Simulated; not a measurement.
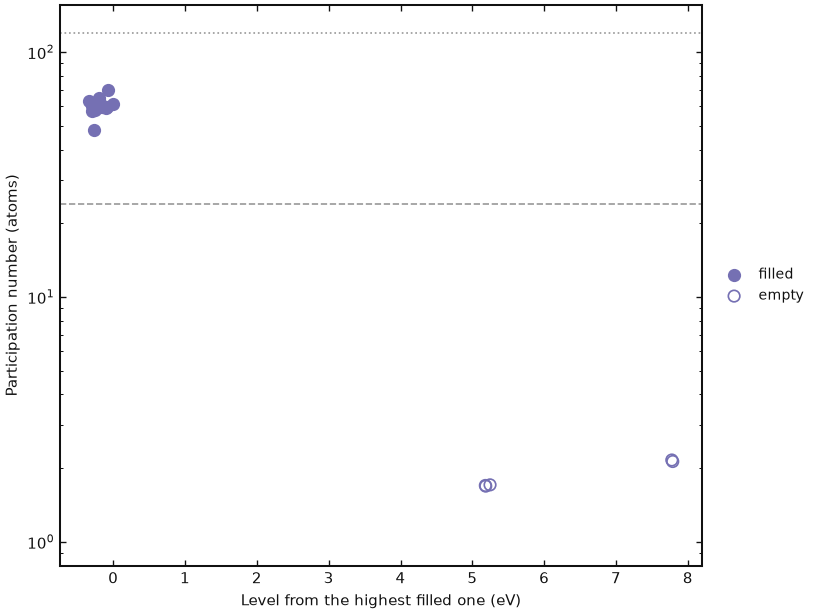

Levels near the gap of a 120-atom cell against the number of atoms over which each spreads (dotted: all atoms; dashed: a fifth of them). Host Al₂O₃ with Ti on a site of Al.

The material is Al₄₇O₇₂Ti (defect cell), 120 atoms in the cell, cell charge +1 e.

Method: DFT, HSE06, PAW, plane waves, one k point, (0.25, 0.25, 0.25), 420 eV cutoff.

Which of these levels are localised (under the dashed line)?

5 of the 17 levels shown spread over less than a fifth of the cell: 5.18 eV (empty, over about 2 atoms, mostly Ti), 5.19 eV (empty, over about 2 atoms, mostly Ti), 5.25 eV (empty, over about 2 atoms, mostly Ti), 7.78 eV (empty, over about 2 atoms, mostly Ti) and 7.79 eV (empty, over about 2 atoms, mostly Ti).

How far apart are the highest filled and the lowest empty level?

The lowest empty level lies 5.18 eV above the highest filled one.

One k point in a finite cell, so levels carry errors of tenths of an eV.

A run of the HSE06 single point behind this (120 atoms in its input) needed 22 s of wall time on one NVIDIA GB200 GPU, with 8 threads of Arm Neoverse V2. The host was shared, and the program was a development build.
